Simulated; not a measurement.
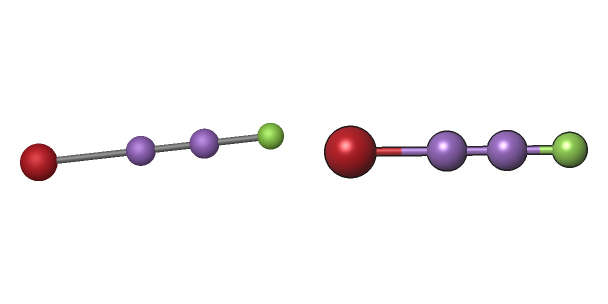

The same structure drawn twice, from different directions. Colours: fluorine green, aluminium red, carbon purple.

**What is the molecular formula?**

C2AlF, 4 atoms: 2 carbon, 1 aluminium and 1 fluorine.

**How many bonds of each kind are drawn?**

1 C–C, 1 C–Al, 1 C–F. Sticks follow a distance rule.

More results for the same structure follow; atom numbers are the same in all pictures, views and colours differ. The computed structure is the end point of a PBE0-D4/def2-TZVP optimisation. No frequency run is at hand to confirm it as a minimum.

### Geometry

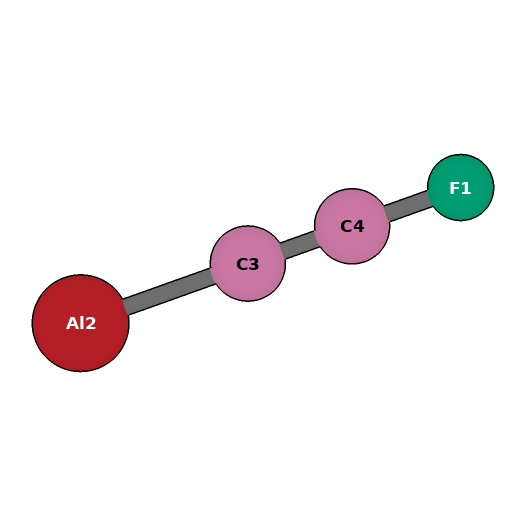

The atoms are numbered. No frequency run is at hand to confirm it as a minimum.

**How are the neighbours of atom 4 arranged?**

C4 has 2 neighbours (F1 at 1.27, C3 at 1.22 Å); the arrangement is linear.

**Describe the coordination of atom 3.**

C3 has 2 neighbours (Al2 at 1.95, C4 at 1.22 Å); the arrangement is linear.

### Charges

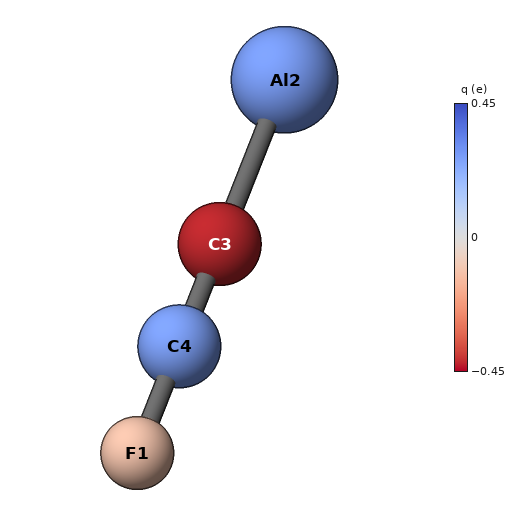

Atoms are coloured by their Mulliken charges. No frequency run is at hand to confirm it as a minimum. Level of theory: RKS PBE0-D4/def2-TZVP.

**Which atom carries the highest charge (most positive or least negative)?**

Al2 (0.27 e).

**And the lowest?**

C3 (−0.42 e).

Give the Mulliken charges atom by atom.

```json
{"atom": "F1", "value (e)": "−0.11"}
{"atom": "Al2", "value (e)": "0.27"}
{"atom": "C3", "value (e)": "−0.42"}
{"atom": "C4", "value (e)": "0.26"}
```

### Electronic properties

No frequency run is at hand to confirm it as a minimum. Level of theory: RKS PBE0-D4/def2-TZVPP.

**What is the HOMO energy (Kohn–Sham orbital)?**

−6.40 eV.

**Give the HOMO–LUMO gap at this level.**

4.63 eV.

### Dipole moment

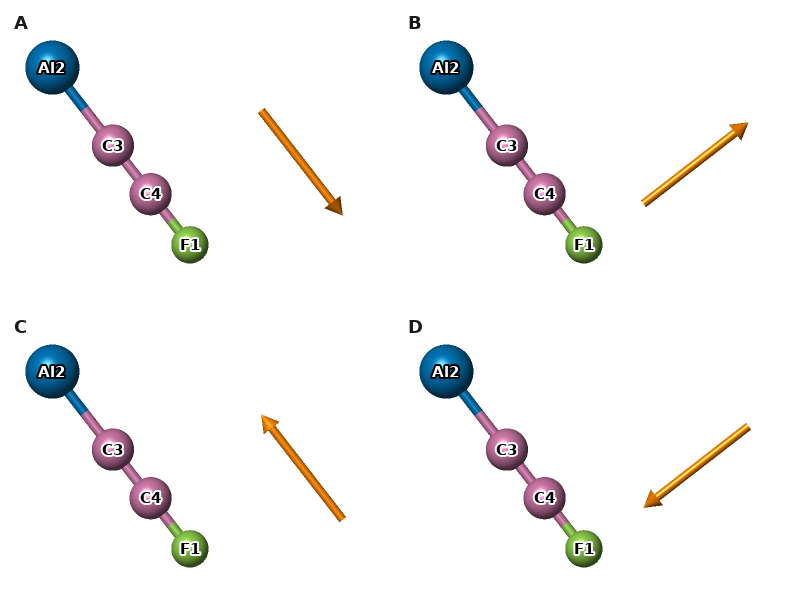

The same molecule four times, each with an arrow. No frequency run is at hand to confirm it as a minimum. Method: RKS PBE0-D4/def2-TZVP.

**Which arrow points along the dipole moment, from the negative to the positive end?**

A. The dipole moment is 0.39 D; it points from the side of Al2 to the side of F1 (the outermost atoms at the two ends).

Mulliken values depend strongly on the basis set and can even reverse the polarity of a bond.

Wall-clock times with 4 atoms in the input: PBE0-D4/def2-TZVPP, 1.8 s; PBE0-D4/def2-TZVP, 16 s. They ran on 2 threads of Intel Xeon Platinum 8259CL. Launch command: `dft run in.yaml --threads 2 --pin off --events-out ev --progress --plain --max-ram 4352MiB`. Each time covers all that its run computed. The hosts were shared with other jobs. The program was a development build.
